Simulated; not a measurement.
**Geometry relaxation, with input and output: CmSb (part 2 of 3)**

CmSb (slab, 6 atoms in the cell); DFT PBE+U, scalar-relativistic, plane waves, PAW, Ueff = 4 eV on Cm f, spin-polarised; cutoff 420 eV, 6×6×1 k-mesh, Gaussian smearing of 0.05 eV, collinear spins. It belongs to a series of runs on one base structure; here: (1 1 1) slab, atoms relaxed.

Geometry of the input (Å; fractional positions):
```
5.0257  0.0000  0.0000
-2.5128  4.3523  0.0000
0.0000  0.0000  24.2327
Cm 0.3333  0.6667  0.3095
Sb 0.6667  0.3333  0.3518
Cm 0.6667  0.3333  0.4788
Sb 0.0000  0.0000  0.5212
Cm 0.0000  0.0000  0.6482
Sb 0.3333  0.6667  0.6905
```

**What the program printed, continued**
```
SCF iter   1: F=—  HF=-68036.364102 eV  |F-HF|=—  |Δ(HF+E_count)|=         —  Δρ=1.87e-3 (↑1.72e-3 ↓1.87e-3)  dr2=5.37e-4  dr2_m=1.56e-2  M=21.000 μB ∫|m|=22.765 μB  β_m=1.20  ethr=9.28e-6  p=-0.282 e·Å  D=-9.63e-2 V/Å  ΔV_dip=2.33 eV  dr2_dipole=6.40e-5  V_vac-E_F(+/−)=5.21/2.88 eV  ⟨swp⟩=2.2  Hψ=2248  notcnv=0  defer=107
efield: sawtooth ramp at fractional position 0.9800 (handed on by an earlier solve), width 0.0400; the density the first Hamiltonian is built on has a dipole p = -0.282 e·Å; the dipole correction subtracts the counter field D = -9.63e-2 V/Å, which shifts the + side's vacuum level by +2.33 eV against the − side's; the planar-averaged density in the ramp window peaks in size at 3.5e-6 e/Å³
preconditioner: auto → Resta (q_TF=auto, 2.063 Å⁻¹)  ε∞=3.5  [insulator: Δε(μ)=0.067 eV  Ē_g=6.794 eV  σ=0.050 eV  W_gap=0.55  n_scr=80 (ndim 8)  ℏωp=10.8 eV  f_vac=0.494  D(μ)=4.94/eV (n_scr^D=10)  ε∞_Penn≈3.5  vacuum switching on, ρ_ref=3.3e-3 e/Å³]
spin=Collinear: Resta preconditioning applied to the charge; magnetization (m = ρ↑ − ρ↓) channel mixes plain (no charge-response kernel on spin).
SCF iter   2: F=—  HF=-68036.374687 eV  |F-HF|=—  |Δ(HF+E_count)|=   1.06e-2  Δρ=2.80e-4 (↑2.80e-4 ↓1.68e-4)  dr2=3.33e-3  dr2_m=1.89e-4  M=21.000 μB ∫|m|=22.745 μB  β_m=1.20  ethr=5.42e-7  p=-0.281 e·Å  D=-9.58e-2 V/Å  ΔV_dip=2.32 eV  dr2_dipole=2.42e-3  V_vac-E_F(+/−)=5.20/2.88 eV  ⟨swp⟩=2.0  Hψ=1898  notcnv=0  defer=107  κ⁻¹=1.0e0(r=1)
SCF iter   3: F=—  HF=-68036.375412 eV  |F-HF|=—  |Δ(HF+E_count)|=   7.24e-4  Δρ=4.45e-4 (↑4.45e-4 ↓8.83e-5)  dr2=3.54e-2  dr2_m=2.66e-4  M=21.003 μB ∫|m|=22.814 μB  β_m=1.20  ethr=5.42e-7  p=-0.288 e·Å  D=-9.83e-2 V/Å  ΔV_dip=2.38 eV  dr2_dipole=2.61e-2  V_vac-E_F(+/−)=5.24/2.86 eV  ⟨swp⟩=2.0  Hψ=1622  notcnv=0  defer=107  κ⁻¹=1.5e-1(r=2)
SCF iter   4: F=—  HF=-68036.374731 eV  |F-HF|=—  |Δ(HF+E_count)|=   6.81e-4  Δρ=7.00e-5 (↑6.79e-5 ↓7.00e-5)  dr2=7.72e-5  dr2_m=8.13e-8  M=21.000 μB ∫|m|=22.760 μB  β_m=1.20  ethr=5.42e-7  p=-0.282 e·Å  D=-9.64e-2 V/Å  ΔV_dip=2.34 eV  dr2_dipole=7.61e-6  V_vac-E_F(+/−)=5.21/2.88 eV  ⟨swp⟩=2.0  Hψ=1046  notcnv=0  defer=107  κ⁻¹=9.5e-5(r=3)
SCF iter   5: F=—  HF=-68036.374784 eV  |F-HF|=—  |Δ(HF+E_count)|=   5.28e-5  Δρ=3.58e-5 (↑3.58e-5 ↓3.27e-5)  dr2=7.31e-5  dr2_m=3.68e-7  M=21.000 μB ∫|m|=22.764 μB  β_m=1.20  ethr=7.80e-8  p=-0.283 e·Å  D=-9.65e-2 V/Å  ΔV_dip=2.34 eV  dr2_dipole=4.81e-5  V_vac-E_F(+/−)=5.21/2.88 eV  ⟨swp⟩=1.7  Hψ=1071  notcnv=0  defer=107  κ⁻¹=2.4e-5(r=4)
SCF iter   6: F=—  HF=-68036.374788 eV  |F-HF|=—  |Δ(HF+E_count)|=   4.14e-6  Δρ=1.47e-5 (↑1.47e-5 ↓9.49e-6)  dr2=3.09e-5  dr2_m=2.03e-7  M=21.000 μB ∫|m|=22.760 μB  β_m=1.20  ethr=7.39e-8  p=-0.282 e·Å  D=-9.63e-2 V/Å  ΔV_dip=2.33 eV  dr2_dipole=1.91e-5  V_vac-E_F(+/−)=5.21/2.88 eV  ⟨swp⟩=1.4  Hψ=940  notcnv=0  defer=107  κ⁻¹=3.8e-6(r=5)
SCF iter   7: F=—  HF=-68036.374789 eV  |F-HF|=—  |Δ(HF+E_count)|=   7.30e-7  Δρ=8.52e-6 (↑8.52e-6 ↓4.66e-6)  dr2=9.97e-6  dr2_m=6.98e-8  M=21.000 μB ∫|m|=22.763 μB  β_m=1.20  ethr=3.13e-8  p=-0.282 e·Å  D=-9.63e-2 V/Å  ΔV_dip=2.33 eV  dr2_dipole=7.41e-6  V_vac-E_F(+/−)=5.21/2.88 eV  ⟨swp⟩=1.1  Hψ=940  notcnv=0  defer=107  κ⁻¹=2.1e-6(r=6)
SCF iter   8: F=—  HF=-68036.374789 eV  |F-HF|=—  |Δ(HF+E_count)|=   5.51e-8  Δρ=3.21e-6 (↑3.21e-6 ↓2.69e-6)  dr2=7.52e-7  dr2_m=6.26e-9  M=21.000 μB ∫|m|=22.762 μB  β_m=1.20  ethr=1.01e-8  p=-0.282 e·Å  D=-9.63e-2 V/Å  ΔV_dip=2.33 eV  dr2_dipole=4.66e-7  V_vac-E_F(+/−)=5.21/2.88 eV  ⟨swp⟩=1.1  Hψ=938  notcnv=0  defer=107  κ⁻¹=3.6e-7(r=7)
SCF iter   9: F=—  HF=-68036.374789 eV  |F-HF|=—  |Δ(HF+E_count)|=   1.01e-7  Δρ=2.51e-6 (↑2.51e-6 ↓1.28e-6)  dr2=7.67e-7  dr2_m=5.94e-9  M=21.000 μB ∫|m|=22.762 μB  β_m=1.20  ethr=7.60e-10  p=-0.282 e·Å  D=-9.63e-2 V/Å  ΔV_dip=2.33 eV  dr2_dipole=5.41e-7  V_vac-E_F(+/−)=5.21/2.88 eV  ⟨swp⟩=1.9  Hψ=996  notcnv=0  defer=107  κ⁻¹=1.1e-7(r=8)
SCF iter  10: F=-68036.374789 eV  HF=-68036.374789 eV  |F-HF|=4.42e-8  |Δ(HF+E_count)|=   2.11e-8  Δρ=8.13e-7 (↑8.13e-7 ↓6.11e-7)  dr2=4.45e-8  dr2_m=2.81e-10  M=21.000 μB ∫|m|=22.762 μB  ethr=1.01e-10  p=-0.282 e·Å  D=-9.63e-2 V/Å  ΔV_dip=2.33 eV  dr2_dipole=2.38e-8  V_vac-E_F(+/−)=5.21/2.88 eV  ⟨swp⟩=14.5  Hψ=6792  notcnv=0
SCF 5 converged in 10 iterations: F = -68036.374789 eV  dr2 = 4.45e-8
relax step   5: F+E_penalty+E_count = -68036.37478872 eV  Δ(F+E_penalty+E_count) = -1.428e-4 eV  max|allowed force component| = 1.131e-2 eV/Å  Δτ_max = 0.0171 Å  (10 SCF iters, accepted)
```

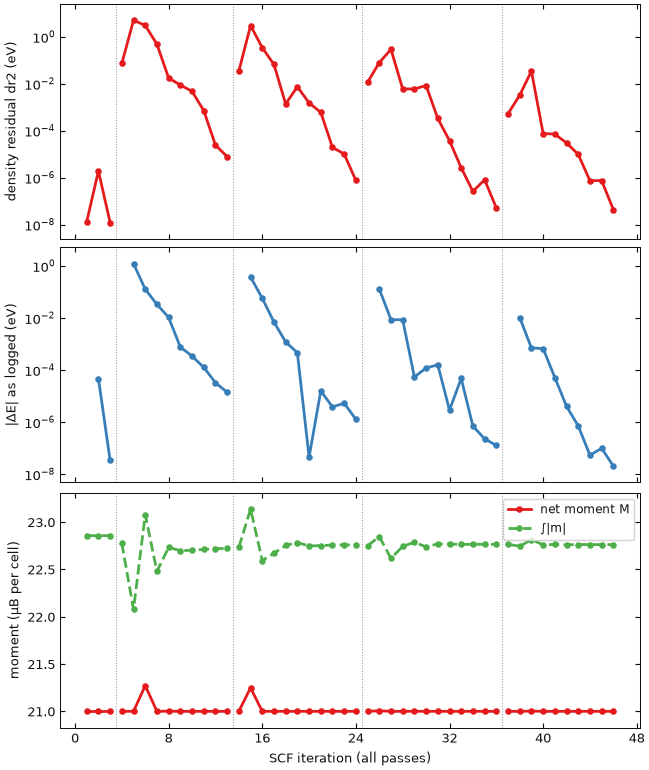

Figure 1. Convergence of the self-consistent field: density residual dr2, size of the energy change and magnetic moment against the SCF iteration. The dotted lines part the SCF passes of the relaxation: geometry steps, rejected trials and re-solves on a re-selected basis. The 5 passes take 3 to 12 iterations each, 46 in all. The net moment starts and ends at 21.0 μB per cell.

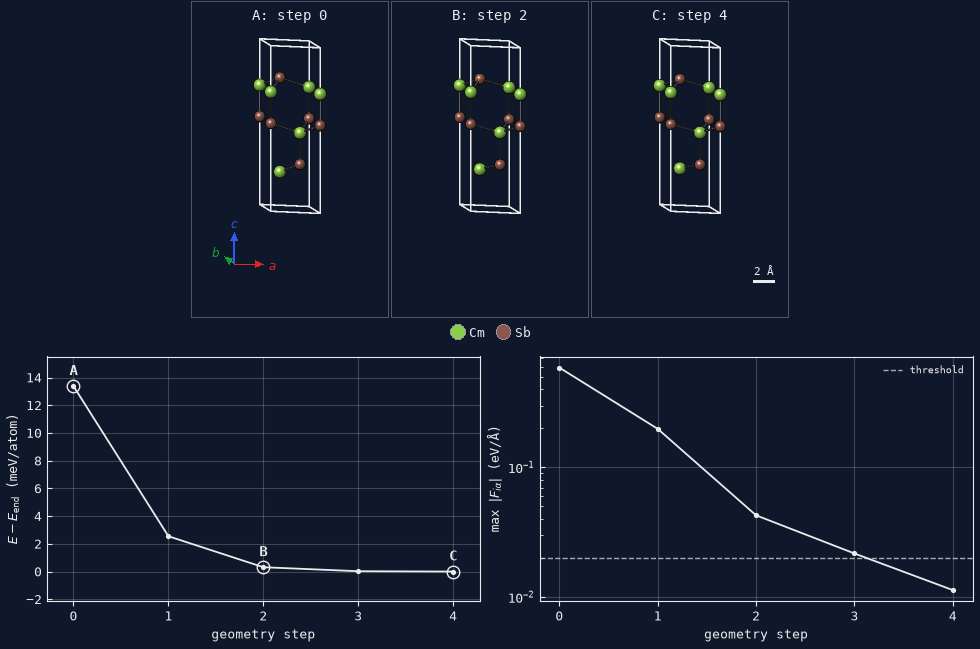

Figure 2. Frames of the relaxation (ball-and-stick view of the cell of the calculation, with the vacuum cut short, seen slightly off an axis) above the curves, on which the letters mark them (the first geometry is step 0 here and step 1 in the log).

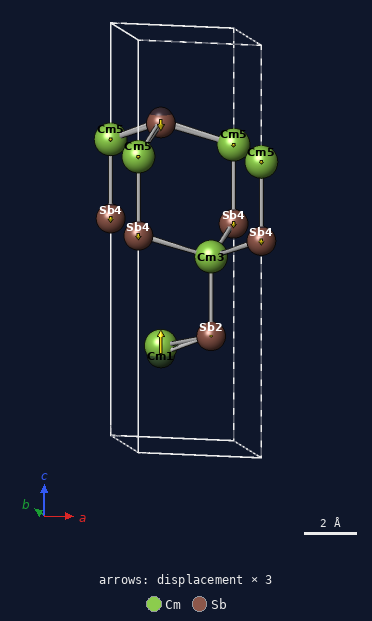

Figure 3. Start (faint) and end (solid) with the displacements as yellow arrows, magnified 3 times (ball-and-stick view of the cell of the calculation, with the vacuum cut short, seen slightly off an axis). After 4 geometry steps the energy has fallen by 13.4 meV per atom. The largest force component goes from 0.59 to 0.011 eV/Å. The largest move is that of Cm1, 0.32 Å. By element the largest moves are Cm 0.32 Å, Sb 0.16 Å. The cell doesn't change. Distances before and after: Cm1–Sb2 3.078 → 2.978 Å, Sb2–Cm3 3.078 → 3.134 Å, Cm3–Sb4 3.078 → 3.040 Å, Sb4–Cm5 3.078 → 3.114 Å. Among the angles that change: Cm1–Sb2–Cm3 109.5° → 103.0°, Sb2–Cm1–Sb2 109.5° → 115.1°, Cm1–Sb2–Cm1 109.5° → 115.1°. (Atoms are counted from 1 in the order of the input.)

```
WARN: The output density's exchange-correlation potential varies sharply where the density is thin. Do not read a vacuum level from v_tot or v_xc, or from such a field of the output density. On a cell that repeats whose density bears no net charge and no dipole along the vacuum's axis use v_es (v_loc + v_h of the components); under efield.dipole_correction with no amplitude use v_es + v_field, which holds any external_charges[].barrier, or the levels of the report's work_function block, which leave it out; under a non-zero efield.amplitude the vacuum is tilted and has no level; on a cell that repeats and bears such a dipole with no correction it is tilted too, and efield.dipole_correction with no amplitude gives each side of its ramp a level where efield: is served; in a cell that repeats whose density bears a net charge (total_charge, or a fill off its count) it is curved and has none; of a slab under crystal.periodic whose density bears no net charge use v_es, which has a level on each side, short of where the two are joined; of another it falls or rises all the way out and has none; of a slab beside external_charges read slab_vacuum_level instead, which it has where they leave it neutral. The grid or the basis barely resolves most such structure, and the values can differ between equally converged runs; as a rule a tighter scf.convergence.dr2_threshold does not remove it. Where the density itself ripples (under the LDA too) a higher basis.ecutwfc lessens it. The files hold the spikes' plane waves up to the density's cutoff. Files: v_tot_of_output_density and the like, and their columns of v_z.tsv (output.write_potential); v_xc_of_output_density and the like, and their columns of v_comp_z.tsv (output.write_potential_components). Measured: with its Gaussian average of σ = 0.25 Å subtracted twice, the exchange-correlation potential is over 0.1 eV at 4585 of the grid points where the equally averaged density (valence and model cores) is under 1e-3 e/Å³, and 1.99 eV at the most among them, at an averaged density of 7.9e-8 e/Å³. The input density's (outcome.potential() and, of a run that writes arrays, v_tot and v_xc) is over 0.1 eV, so measured, at 4529 points of its own thin density, 2.06 eV at the most. See output.write_potential in the manual, Limitations
SCF converged after 10 iterations
Stability not checked: this state was not tested for a lower state beside it, because the mixer in use, unlike msr1, does not test its closes by its own steps (another_mixer; see scf.mixing.algorithm and scf.lower_state_search)
Magnetization: 21.0003 μB (60.0002 up, 38.9998 down)
Absolute magnetization: 22.7676 μB (∫|ρ↑−ρ↓|, with the PAW one-centre terms)
Spin contamination: 0.6219 ħ² per cell (⟨S²⟩ above its minimum at these occupations)
Per-site moments (μB) at R_I (Å): [(6.9996252986407335, 1.2285296001569224), (-0.08349536859165678, 1.2285296001569224), (6.90038896705739, 1.2539919480706765), (-0.10552555827972367, 1.2539919480706765), (6.882385518203177, 1.2560582053611842), (-0.3059752011878574, 1.2560582053611842)]
Free energy (F): -68036.374789 eV
Harris-Foulkes:  -68036.374789 eV  (|F-HF|=4.42e-8)
Internal energy: -68036.368615 eV  (E = F + TS)
E sigma→0 (E₀):  -68036.371702 eV
Entropy (-TS):   -0.006174 eV (-1.029 meV/atom)
Fermi energy:    1.688628 eV
Dipole field:    D = -0.096416 V/Å  (p = -0.282428 e·Å, saw-weighted, corrected)
Work function:   Φ+ = 5.2161 eV   Φ− = 2.8796 eV
Levels:          The Fermi level and band energies are counted from a zero that moves with the ramp; work functions are not
--- Per-component energies (eV) ---
  E_band       = -1547.972290
  E_kinetic    = 1683.442228
  E_local      = -58767.124016  (includes V_loc(G=0)·N_el)
  E_nonlocal   = 3436.384893
  E_hartree    = 27961.891091
  E_xc         = -937.676432
  E_vxc        = -857.586273  (∫ρ·V_xc dr)
  E_hubbard    = 0.399016  (on-site DFT+U / exact-exchange correction)
  E_vhub       = -41.516074  (the Hubbard potential's part of the band-sum identity)
  E_paw        = -55448.506383  (= ΣΔE_a)
  E_vpaw       = -2925.015986  (= ΣTr[D̂ρ^β])
  E_aug_tail   = -0.000002  (compensation charges beyond the density's cutoff)
  E_efield     = 0.013615  (sawtooth field / dipole correction)
  E_vefield    = -0.334603  (∫n·V_field dr)
  E_ewald      = 14034.807374
  E_smearing   = -0.006174  (= −TS)
  E_closure    = 0.000000  (closes the sum)
  Σ components = -68036.374789   (vs F -68036.374789, Δ=0.00e0)
--- Forces (eV/Å), atoms counted from 1 ---
  atom   1  Cm    -0.00000000     0.00000000     0.00135900
  atom   2  Sb     0.00000000    -0.00000000    -0.00186839
  atom   3  Cm    -0.00000000     0.00000000    -0.00115684
  atom   4  Sb     0.00000000    -0.00000000    -0.00306527
  atom   5  Cm    -0.00000000     0.00000000     0.01131421
  atom   6  Sb     0.00000000    -0.00000000    -0.00656383
  max |Σ_I F_I| component: 1.89e-5 eV/Å
--- Band table (eV; the first three rows and the last of 14) ---
  k-point 0 ↑: bands = ["-51.6856", "-51.0563", "-50.3915", "-26.5284", "-26.5284", "-26.5201", "-26.4959", "-26.4959", "-25.8757", "-25.8757", "-25.8676", "-25.8485", "-25.8485", "-25.5202", "-25.4965", "-25.4965", "-25.4240", "-25.4240", "-21.6493", "-21.4811", "-21.4811", "-20.9511", "-20.8480", "-20.8480", "-20.2801", "-20.1935", "-20.1935", "-7.7251", "-6.9233", "-6.1322", "-4.8815", "-4.8570", "-4.8570", "-4.8343", "-4.8343", "-4.7499", "-4.6844", "-4.2176", "-4.2083", "-4.2083", "-4.2058", "-4.2058", "-4.1414", "-4.0924", "-3.5519", "-3.5489", "-3.5489", "-3.5368", "-3.5368", "-3.4896", "-3.4260", "-0.9887", "-0.5860", "-0.5860", "-0.2677", "0.2523", "0.2523", "0.9785", "0.9785", "1.1195", "1.3341", "2.8319", "2.8319", "3.4508", "3.4508", "3.7006", "3.9733", "4.1044", "4.1044", "4.5096", "4.5400", "5.1655", "5.7510", "5.8990"]
```

The PBE+U relaxation behind this (6 atoms in its input) took 63 s on 4 threads of Intel Xeon 6975P-C (Granite Rapids), with a peak memory of 1.5 GiB. Launch command: `dft run input.yaml --threads 4 --pin off --max-ram 10240MiB --backend cpu --events-out ev --progress --plain --runs-dir out`. The host was shared, and the program was a development build.
